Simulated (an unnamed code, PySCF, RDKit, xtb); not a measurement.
# Which structure has the formula SnSiNH6F?

Given the formula SnSiNH6F and nothing else, which arrangement of the atoms is the most stable in the gas at 298.15 K, and what are its properties?

The funnel: GFN2-xTB relaxations, single points with a density functional, relaxations at PBE0-D3(BJ)/def2-SVP, harmonic vibrations, and a last energy at a higher level. All values are calculated.

6 further runs of the same task are left out: 6 set aside as unsound or not needed.

## Step 1: Candidates

A program enumerates the bonding patterns with one Lewis structure each (two rings at most, one unusual centre or charged pair), with their diastereomers. O–O, O–halogen and N–halogen bonds and N–N–N chains are not drawn. That gives 16 candidates.

c004 N[SiH2][SnH2][F]; c019 [F][SnH2][NH2+][SiH2-]; c058 [NH2][Sn@H]([F])[SiH3]; c084 [NH3+][SnH-][SiH2]F; c132 [NH3+][Sn-]([F])[SiH3]; c146 [F][SnH-][NH2+][SiH3]; c256 [NH3+][SiH-][SnH2][F]; c273 [NH2][SnH2][SiH2]F; c473 [NH3+][Sn@H-]([F])=[SiH2]; c532 F[SiH-][NH2+][SnH3]; c607 N[Si@H](F)[SnH3]; c662 F[SiH2][NH][SnH3]; c677 F[SiH2][NH2+][SnH2-]; c758 [NH3+][Si@H-](F)=[SnH2]; c892 [NH3+][Si-](F)[SnH3]; c942 [F][SnH2][NH][SiH3].

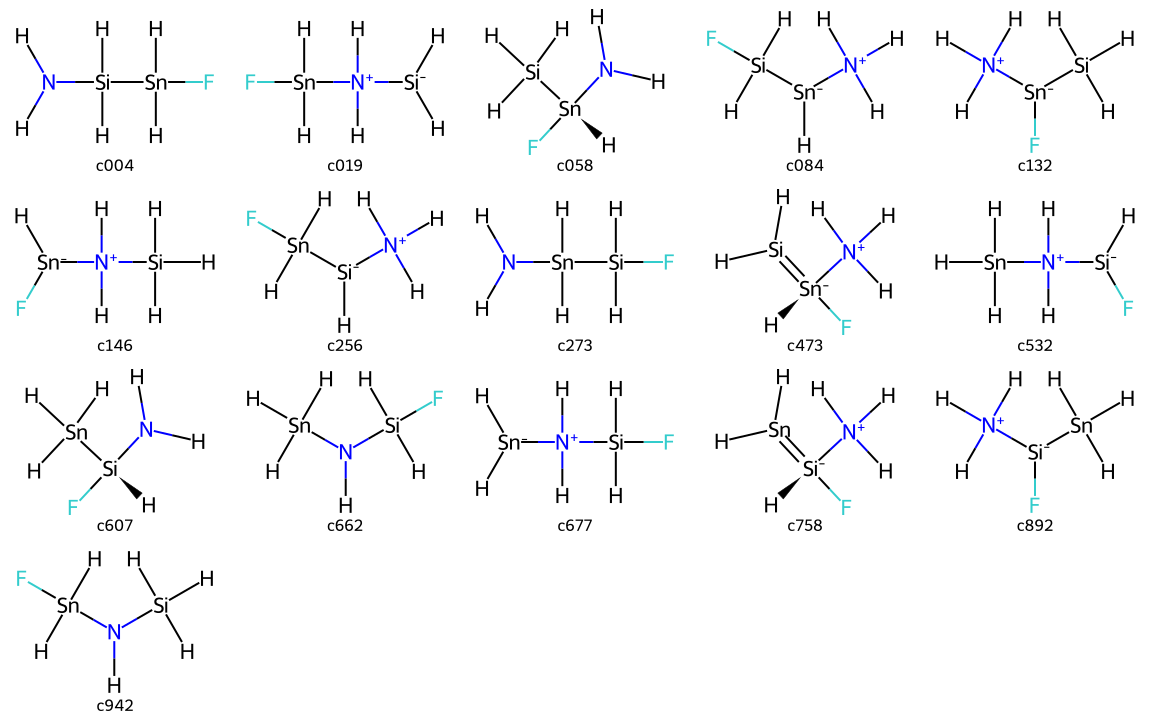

Structural formulas of the candidates.

Candidates are built by distance geometry, with a force field where one applies, in up to four conformers (letters a to d). 6 starts with atoms placed at random are added, to find patterns that the rules miss.

## Step 2: Search with GFN2-xTB

All 27 starts are relaxed the same way. One of them, c254 (atoms placed at random), in full:

File start.xyz:

```xyz
10
c254
F     -1.690400     0.563120    -0.673140
N      1.810930     0.703870     0.196590
Si    -1.292300    -2.213390     0.451590
Sn    -0.162110     0.005830    -1.103910
H     -1.488120    -0.216920     0.607980
H     -1.259990     2.123380    -0.672710
H      1.425650     0.282040     1.369260
H     -0.175930    -1.889790    -0.301240
H      0.757610    -0.333450     0.569360
H      0.307150    -1.324720     0.831830
```

On the command line:

```bash
$ xtb start.xyz --gfn 2 --opt
```

The program printed, shortened:

```text
* xtb version 6.7.1
[...]
          :  # basis functions                  34          :
[...]
          :  # electrons                        26          :
[...]
          :  Hamiltonian                  GFN2-xTB          :
[...]
          :  net charge                          0          :
          :  unpaired electrons                  0          :
[...]
   *** convergence criteria satisfied after 37 iterations ***
[...]
   *** GEOMETRY OPTIMIZATION CONVERGED AFTER 53 ITERATIONS ***
[...]
   *** convergence criteria satisfied after 3 iterations ***
[...]
         ::                     SUMMARY                     ::
         :::::::::::::::::::::::::::::::::::::::::::::::::::::
         :: total energy             -14.626018497012 Eh    ::
         :: gradient norm              0.000845180702 Eh/a0 ::
         :: HOMO-LUMO gap              3.671806568196 eV    ::
         ::.................................................::
         :: SCC energy               -14.709292445961 Eh    ::
         :: -> isotropic ES            0.038287918598 Eh    ::
         :: -> anisotropic ES          0.006624856243 Eh    ::
         :: -> anisotropic XC          0.002239213436 Eh    ::
         :: -> dispersion             -0.005549153896 Eh    ::
         :: repulsion energy           0.083273948948 Eh    ::
         :: add. restraining           0.000000000000 Eh    ::
         :: total charge              -0.000000000000 e     ::
         :::::::::::::::::::::::::::::::::::::::::::::::::::::
[...]
        13        2.0000           -0.3625675              -9.8660 (HOMO)
        14                         -0.2276311              -6.1942 (LUMO)
[...]
          | TOTAL ENERGY              -14.626018497012 Eh   |
          | GRADIENT NORM               0.000845180702 Eh/α |
          | HOMO-LUMO GAP               3.671806568196 eV   |
           -------------------------------------------------
[...]
```

## Step 3: The minima found

27 of the 27 relaxations converged; 2 ended on a minimum already found. 25 distinct structures remain, the lowest 22 here:

```tsv
label	start	SMILES after	spin	energy (kcal/mol)	note
c677c	drawn	[NH2][SiH2][F].[SnH2] ‡	singlet	0.0	loosely bound
c677a	drawn	[F][SiH2][NH2][SnH2] ‡	singlet	1.5	
c677b	drawn	[NH2][SiH2][F].[SnH2] ‡	singlet	1.7	loosely bound
c019a	drawn	[F][SnH].[NH2][SiH3] ‡	singlet	3.5	loosely bound
c146b	drawn	[F][SnH].[NH2][SiH3] ‡	singlet	3.8	loosely bound
c146a	drawn	[F][SnH].[NH2][SiH3] ‡	singlet	6.1	loosely bound
c254	random	[F][SiH3].[NH2][SnH] ‡	singlet	12.4	fell apart
c222	random and drawn	[NH3][SnH][SiH2][F] ‡	singlet	16.4	
c758a	drawn	[NH3][SiH]([F])[SnH2] ‡	singlet	21.9	
c607a	drawn	N[Si@H](F)[SnH3]	singlet	22.1	
c132a	drawn	[NH3][Sn]([F])[SiH3] ‡	singlet	26.3	
c662b	drawn	F[SiH2][NH][SnH3]	singlet	27.3	
c662a	drawn	F[SiH2][NH][SnH3]	singlet	27.8	
c532a	drawn	[H][H].[NH2][Si]([F])[SnH2] ‡	singlet	28.9	fell apart
c866	random	[F][SiH]1[NH2][SnH]1.[H][H] ‡	singlet	30.4	fell apart
c256a	drawn	[H].[NH3][SiH]([F])[SnH] ‡	singlet	33.6	loosely bound
c400	random	[H][H].[NH2][SiH][SnH][F] ‡	singlet	35.6	fell apart
c019b	drawn	N[SiH2][SnH2][F]	singlet	38.5	bonds changed
c404	random	[F][SiH]1[NH2][SnH]1.[H][H] ‡	singlet	38.6	fell apart
c004a	drawn	N[SiH2][SnH2][F]	singlet	39.1	
c273a	drawn	[NH2][SnH2][SiH2]F	singlet	40.4	
c942a	drawn	[F][SnH2][NH][SiH3]	singlet	52.5
```

‡ marks the bonded skeleton alone, with all bonds drawn single: no Lewis structure was assigned that passes a check against the bond lengths.

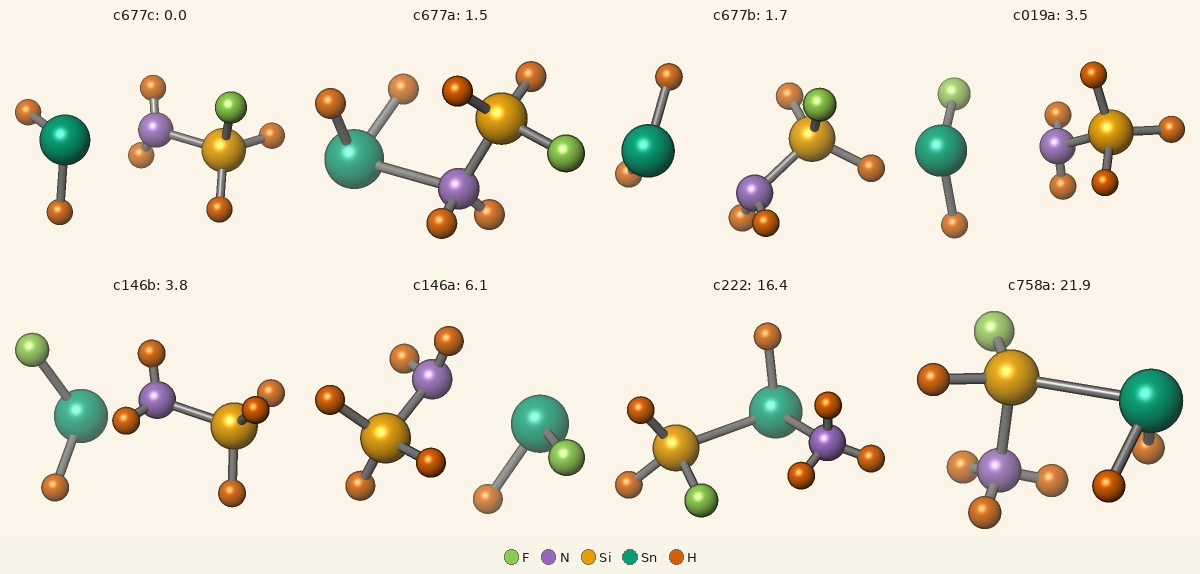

The 8 lowest minima that did not fall apart, with their GFN2-xTB energies in kcal/mol.

## Step 4: Screening with a density functional

A choice of the minima (the low ones first, few conformers of a pattern, up to a cap) and the lowest that fell apart get a single point at r2SCAN-D4/def2-SVP on the tight-binding geometry, and one at HF/STO-3G for comparison. The lowest singlets are also tried as triplets at the same geometry (label ending in t). Within 30 kcal/mol but not screened, among others: c146a. The first, c677c:

File input.yaml:

```yaml
crystal:
  periodic: [false, false, false]
  atoms:
    - {symbol: F, position_ang: [1.592946, -0.319912, -0.769799]}
    - {symbol: N, position_ang: [-0.273598, -2.132163, -0.478476]}
    - {symbol: Si, position_ang: [1.133360, -1.708639, -1.418810]}
    - {symbol: Sn, position_ang: [-0.015953, -2.464969, 2.052209]}
    - {symbol: H, position_ang: [0.811771, -1.395494, -2.800581]}
    - {symbol: H, position_ang: [2.162941, -2.689014, -1.163249]}
    - {symbol: H, position_ang: [-0.660961, -3.042540, -0.676095]}
    - {symbol: H, position_ang: [-1.031557, -1.465199, -0.526331]}
    - {symbol: H, position_ang: [-1.790903, -2.823066, 1.953658]}
    - {symbol: H, position_ang: [0.278340, -4.194917, 1.606188]}
basis:
  gaussian: {orbitals: def2-SVP}
magnetization: {spin_polarized: false}
hamiltonian: {xc: r2scan, dispersion: d4}
scf: {lower_state_search: "off"}
output: {orbitals: {seedname: orbitals}}
```

On the command line:

```bash
$ dft run input.yaml --threads 2 --pin off --max-ram 4350MiB --events-out events.jsonl --progress --plain --runs-dir runs
```

The program printed, shortened:

```text
Warning: RAYON_NUM_THREADS=2 ignored (pool sized by the plan → 2); use --threads N
Functional definition: r2SCAN
  name "r2SCAN"
[...]
1155 factors; their error is unknown
[...]
mean field -18008.68614455 eV, -661.8070090863 hartree, gradient 1.2e-6 eV, S^2 0.000000; 0 other end points of the search recorded, 0 dependent functions left out
reference -18008.68615630 eV, -661.8070095182 hartree; 29, 29 occupied and 73, 73 virtual orbitals, 1155 factors
Total energy: -18008.74127057 eV, -661.8090349301 hartree
Checks for a lower state left out: stability, starts, cluster_reference, orbital_swaps, neighbouring_geometries, increment
```

Run time: 1.4 s. Hardware: 2 threads of Intel Xeon Platinum 8375C at 2.90GHz (Ice Lake), shared host.

Relative energies in kcal/mol, each column from its lowest structure that stays in one piece:

```tsv
label	SMILES	spin	GFN2-xTB	HF/STO-3G	r2SCAN-D4/def2-SVP
c677a	[F][SiH2][NH2][SnH2] ‡	singlet	1.5	47.0	0.0
c607a	N[Si@H](F)[SnH3]	singlet	22.1	3.9	3.0
c222	[NH3][SnH][SiH2][F] ‡	singlet	16.4	47.0	3.1
c677b	[NH2][SiH2][F].[SnH2] ‡	singlet	1.7	52.5	3.4
c677c	[NH2][SiH2][F].[SnH2] ‡	singlet	0.0	53.6	3.8
c662b	F[SiH2][NH][SnH3]	singlet	27.3	0.0	7.0
c662a	F[SiH2][NH][SnH3]	singlet	27.8	0.1	8.0
c132a	[NH3][Sn]([F])[SiH3] ‡	singlet	26.3	55.1	8.6
c019a	[F][SnH].[NH2][SiH3] ‡	singlet	3.5	65.9	12.2
c146b	[F][SnH].[NH2][SiH3] ‡	singlet	3.8	65.3	12.9
c758a	[NH3][SiH]([F])[SnH2] ‡	singlet	21.9	81.1	16.5
c254	[F][SiH3].[NH2][SnH] ‡	singlet	12.4	67.6	23.5
c222t	[NH3][SnH][SiH2][F] ‡	triplet	–	–	62.9
c677at	[F][SiH2][NH2][SnH2] ‡	triplet	–	–	67.1
c607at	N[Si@H](F)[SnH3]	triplet	–	–	114.0
```

‡ marks the bonded skeleton alone, with all bonds drawn single: no Lewis structure was assigned that passes a check against the bond lengths.

Measured from c677a, GFN2-xTB misplaces c662b by 19 kcal/mol against r2SCAN-D4/def2-SVP, so minima dropped on its energies alone could hide the lowest isomer.

## Step 5: Refinement at PBE0-D3(BJ)/def2-SVP

6 candidates are relaxed at PBE0-D3(BJ)/def2-SVP (chosen among the lowest in one piece). The first, c677a:

File input.yaml:

```yaml
crystal:
  periodic: [false, false, false]
  atoms:
    - {symbol: F, position_ang: [0.022189, 1.704318, -3.670707]}
    - {symbol: "N", position_ang: [0.307386, -0.820122, -2.857319]}
    - {symbol: Si, position_ang: [-0.082160, 0.814950, -2.325932]}
    - {symbol: Sn, position_ang: [0.252812, -2.578664, -1.084777]}
    - {symbol: H, position_ang: [-1.472126, 0.845257, -1.940456]}
    - {symbol: H, position_ang: [0.981334, 1.273553, -1.465571]}
    - {symbol: H, position_ang: [-0.331613, -1.156052, -3.566862]}
    - {symbol: H, position_ang: [1.238672, -0.886317, -3.248085]}
    - {symbol: H, position_ang: [-1.273984, -1.823217, -0.522250]}
    - {symbol: H, position_ang: [1.142956, -1.411885, -0.048597]}
basis:
  gaussian: {orbitals: def2-SVP}
hamiltonian: {xc: {name: PBE0}, dispersion: d3bj}
scf: {lower_state_search: "off"}
relax: {f_tol: 0.003}
```

On the command line:

```bash
$ dft run input.yaml --threads 2 --pin off --max-ram 4350MiB --events-out events.jsonl --progress --plain --runs-dir runs
```

The program printed, shortened:

```text
Warning: RAYON_NUM_THREADS=2 ignored (pool sized by the plan → 2); use --threads N
[...]
Functional definition: PBE0
  name "PBE0"
[...]
1167 factors; integrals over basis functions are off by at most 5.4e-4 eV
[...]
mean field -18001.80913017 eV, -661.5542834692 hartree, gradient 3.2e-6 eV, S^2 0.000000; 0 other end points of the search recorded, 0 dependent functions left out
[...]
Atom 6 at    -0.130228    -1.231897    -3.727341 Å, force    -0.000156    -0.000214    -0.000215 eV/Å
Atom 7 at     1.343280    -0.908750    -3.066982 Å, force     0.000153     0.000073     0.000080 eV/Å
Atom 8 at    -0.831285    -0.911469    -0.398379 Å, force     0.000100     0.000239    -0.000226 eV/Å
Atom 9 at     1.534153    -1.824927    -0.468059 Å, force     0.000445     0.000230     0.000045 eV/Å
Dipole moment:     0.073098     0.036650    -0.449015 e Å
Checks for a lower state left out: stability, starts, cluster_reference, orbital_swaps, neighbouring_geometries, increment
```

It took 54 s on 2 threads of Intel Xeon Platinum 8375C at 2.90GHz (Ice Lake), shared host.

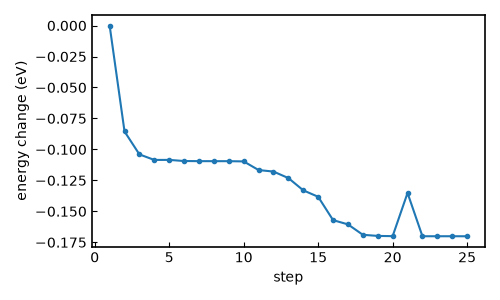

Energy along the run, all evaluated steps.

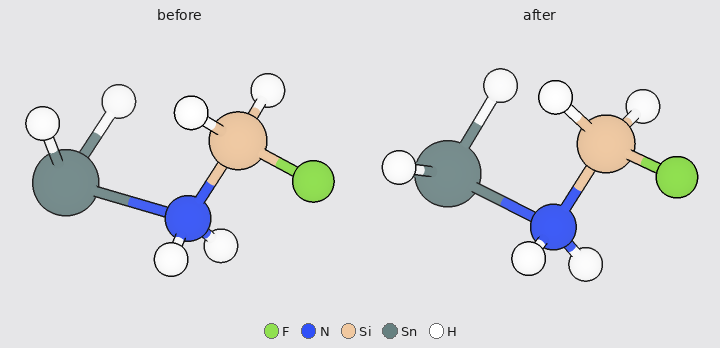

Before and after, at one scale.

After the run. Bond lengths: F1–Si3 1.631 Å, N2–Si3 1.784 Å, N2–Sn4 2.410 Å, Si3–H5 1.477 Å, Si3–H6 1.475 Å, N2–H7 1.020 Å, N2–H8 1.021 Å, Sn4–H9 1.804 Å, Sn4–H10 1.786 Å. Some angles: F1–Si3–N2 106.2°, Si3–N2–Sn4 104.5°, F1–Si3–H5 106.4°, F1–Si3–H6 106.9°, N2–Si3–H5 108.2°, N2–Si3–H6 109.1°, Si3–N2–H7 113.9°, Si3–N2–H8 113.6°, Sn4–N2–H7 110.3°, Sn4–N2–H8 106.6°.

## Step 6: After refinement

```tsv
label	spin	r2SCAN-D4/def2-SVP (kcal/mol)	PBE0-D3(BJ)/def2-SVP, relaxed (kcal/mol)	time	note
c607a	singlet	3.0	0.0	61 s	
c677a	singlet	0.0	1.7	54 s	
c222	singlet	3.1	2.1	52 s	
c677c	singlet	3.8	6.1	76 s	same minimum as c677b
c677b	singlet	3.4	6.1	34 s	rearranged to [F][SiH2][NH2][SnH2] ‡
c662b	singlet	7.0	6.6	51 s
```

‡ marks the bonded skeleton alone, with all bonds drawn single: no Lewis structure was assigned that passes a check against the bond lengths.

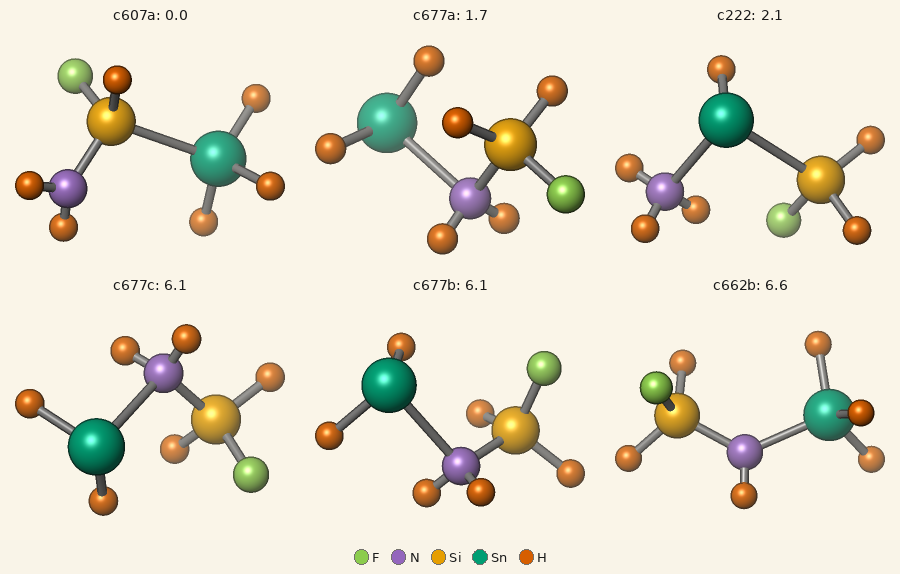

The relaxed structures, with energies at PBE0-D3(BJ)/def2-SVP in kcal/mol.

## Step 7: Harmonic analysis of the finalists

The lowest few in one piece go on as finalists (c662b drops out). Harmonic vibrations at PBE0-D3(BJ)/def2-SVP test each finalist and give the zero-point energy and the thermal terms. The first, c607a:

File input.yaml:

```yaml
crystal:
  periodic: [false, false, false]
  atoms:
    - {symbol: F, position_ang: [1.953209, -1.896229, -0.535365]}
    - {symbol: N, position_ang: [-0.593716, -1.978845, -1.717420]}
    - {symbol: Si, position_ang: [0.720532, -1.025353, -1.173848]}
    - {symbol: Sn, position_ang: [-0.125317, 0.516057, 0.686548]}
    - {symbol: H, position_ang: [-0.549318, -2.484003, -2.595947]}
    - {symbol: H, position_ang: [-1.228525, -2.425162, -1.065529]}
    - {symbol: H, position_ang: [1.289577, -0.336515, -2.365217]}
    - {symbol: H, position_ang: [-1.132406, -0.378621, 1.751859]}
    - {symbol: H, position_ang: [-1.063508, 1.796855, 0.038940]}
    - {symbol: H, position_ang: [1.152322, 1.193403, 1.603786]}
basis:
  gaussian: {orbitals: def2-SVP}
hamiltonian: {xc: pbe0, dispersion: d3bj}
scf: {lower_state_search: off}
phonons: {}
```

On the command line:

```bash
$ dft run input.yaml --threads 2 --pin off --max-ram 4350MiB --events-out events.jsonl --progress --plain --runs-dir runs
```

The program printed, shortened:

```text
Warning: RAYON_NUM_THREADS=2 ignored (pool sized by the plan → 2); use --threads N
Functional definition: PBE0
  name "PBE0"
[...]
1164 factors; integrals over basis functions are off by at most 3.4e-4 eV
[...]
mean field -18002.07587017 eV, -661.5640859836 hartree, gradient 5.5e-6 eV, S^2 0.000000; 0 other end points of the search recorded, 0 dependent functions left out
[...]
Atom 9 at     1.152322     1.193403     1.603786 Å, force     0.000067    -0.000143    -0.000133 eV/Å
Dipole moment:    -0.324833    -0.165128    -0.237721 e Å
Vibrations: 64.68 120.80 155.80 262.79 307.69 330.50 407.78 413.97 421.60 665.32 694.19 733.54 738.61 821.32 861.66 898.38 935.36 1545.31 1916.51 1929.43 1937.68 2254.64 3609.73 3711.32 cm⁻¹, zero-point energy 1.595589 eV
Checks for a lower state left out: stability, starts, cluster_reference, orbital_swaps, neighbouring_geometries, increment
```

It took 1.8 min on 2 threads of Intel Xeon Platinum 8375C at 2.90GHz (Ice Lake), shared host.

## Step 8: Thermal terms of the finalists

At 298.15 K and 1 atm, ideal gas, rigid rotor and harmonic oscillator:

```tsv
label	SMILES	spin	point group	lowest mode (cm⁻¹)	zero-point (kcal/mol)	G − E (kcal/mol)
c607a	N[Si@H](F)[SnH3]	singlet	C1	65	36.8	15.5
c677a	[F][SiH2][NH2][SnH2] ‡	singlet	C1	75	38.3	17.4
c222	[NH3][SnH][SiH2][F] ‡	singlet	C1	58	40.7	19.6
c677b	[F][SiH2][NH2][SnH2] ‡	singlet	C1	57	37.9	16.5
```

Chiral structures get −RT ln 2 for their mirror image.

‡ marks the bonded skeleton alone, with all bonds drawn single: no Lewis structure was assigned that passes a check against the bond lengths.

## Step 9: Last filter: a higher level

Each finalist gets a single point at CCSD(T)/def2-SVP + MP2/def2-TZVPP - MP2/def2-SVP.

c607a, CCSD(T)/def2-SVP:

input.yaml: that of step 7 with these lines changed.

```diff
@@ -14,5 +14,6 @@
 basis:
-  gaussian: {orbitals: def2-SVP}
-hamiltonian: {xc: pbe0, dispersion: d3bj}
-scf: {lower_state_search: off}
-phonons: {}
+  gaussian:
+    orbitals: def2-SVP
+correlation:
+  method: ccsd_t
+  frozen_orbitals: {H: 0, F: 1, Si: 5, Sn: 4, "N": 1}
```

On the command line:

```bash
$ dft run input.yaml --threads 2 --pin off --max-ram 4350MiB --events-out events.jsonl --progress --plain --runs-dir runs
```

The program printed, shortened:

```text
Warning: RAYON_NUM_THREADS=2 ignored (pool sized by the plan → 2); use --threads N
Functional definition: HF
  name "HF"
[...]
1086 factors; integrals over basis functions are off by at most 1.1e-3 eV
[...]
mean field -17946.23896463 eV, -659.5121175525 hartree, gradient 4.4e-6 eV, S^2 0.000000; 0 other end points of the search recorded, 0 dependent functions left out
11 core orbitals not correlated: weight in the atoms' cores, before any rotation towards them, 1.000 or more for the frozen orbitals, at most 0.000 for the correlated occupied ones
reference -17946.23896463 eV, -659.5121175525 hartree; 18, 18 occupied and 73, 73 virtual orbitals, 1086 factors
second order -15.53862463 eV of doubles, -0.00000000 eV of singles
cycle   1  -16.26302344 eV  change   -7.2e-1 eV  update   9.8e-2
[...]
cycle   9  -16.82416027 eV  change   -1.6e-5 eV  update   2.0e-5
perturbative correction -0.37589900 eV, -0.0138140333 hartree
Total energy: -17963.43902390 eV, -660.1442080719 hartree
```

Run time: 7.5 s. Hardware: 2 threads of Intel Xeon Platinum 8375C at 2.90GHz (Ice Lake), shared host.

## Step 10: c607a at MP2/def2-TZVPP

input.yaml: that of step 9 with these lines changed.

```diff
@@ -4,3 +4,3 @@
     - {symbol: F, position_ang: [1.953209, -1.896229, -0.535365]}
-    - {symbol: N, position_ang: [-0.593716, -1.978845, -1.717420]}
+    - {symbol: "N", position_ang: [-0.593716, -1.978845, -1.717420]}
     - {symbol: Si, position_ang: [0.720532, -1.025353, -1.173848]}
@@ -14,6 +14,3 @@
 basis:
-  gaussian:
-    orbitals: def2-SVP
-correlation:
-  method: ccsd_t
-  frozen_orbitals: {H: 0, F: 1, Si: 5, Sn: 4, "N": 1}
+  gaussian: {orbitals: def2-TZVPP}
+correlation: {method: mp2, frozen_orbitals: {H: 0, F: 1, Si: 5, Sn: 4, "N": 1}}
```

On the command line:

```bash
$ dft run input.yaml --threads 2 --pin off --max-ram 4350MiB --events-out events.jsonl --progress --plain --runs-dir runs
```

The program printed, shortened:

```text
Warning: RAYON_NUM_THREADS=2 ignored (pool sized by the plan → 2); use --threads N
Functional definition: HF
  name "HF"
[...]
1561 factors; integrals over basis functions are off by at most 9.6e-4 eV
[...]
mean field -17954.89195562 eV, -659.8301091061 hartree, gradient 1.1e-6 eV, S^2 0.000000; 0 other end points of the search recorded, 0 dependent functions left out
11 core orbitals not correlated: weight in the atoms' cores, before any rotation towards them, 1.000 or more for the frozen orbitals, at most 0.000 for the correlated occupied ones
reference -17954.89195562 eV, -659.8301091061 hartree; 18, 18 occupied and 209, 209 virtual orbitals, 1561 factors
second order -25.16907117 eV of doubles, -0.00000000 eV of singles
Total energy: -17980.06102678 eV, -660.7550554112 hartree
```

It took 4.8 s on 2 threads of Intel Xeon Platinum 8375C at 2.90GHz (Ice Lake), shared host; peak memory 0.59 GiB.

(Continued in part 2 of 2.)
